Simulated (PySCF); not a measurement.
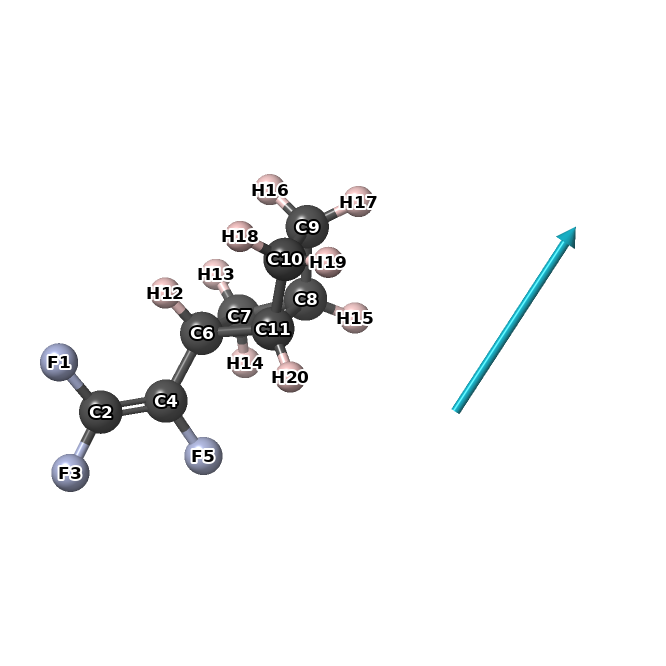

The arrow beside the molecule shows the direction of the dipole moment, from the negative to the positive end (its length means nothing). Computed geometry: PBE0-D3(BJ)/def2-SVP optimisation. No frequency run is at hand to confirm it as a minimum. Level of theory: PBE0/pcSseg-1, gas phase (PySCF 2.14.0).

> Estimate the dipole moment.

2.00 D; it points from the side of F3 to the side of H17 (the outermost atoms at the two ends).

Timing: the PBE0/pcSseg-1 NMR shielding run behind this (20 atoms in its input) took 38 s (wall time) on 2 threads of Intel Xeon, with a peak memory of 1.9 GiB. The host was shared with other jobs, which can slow a run.
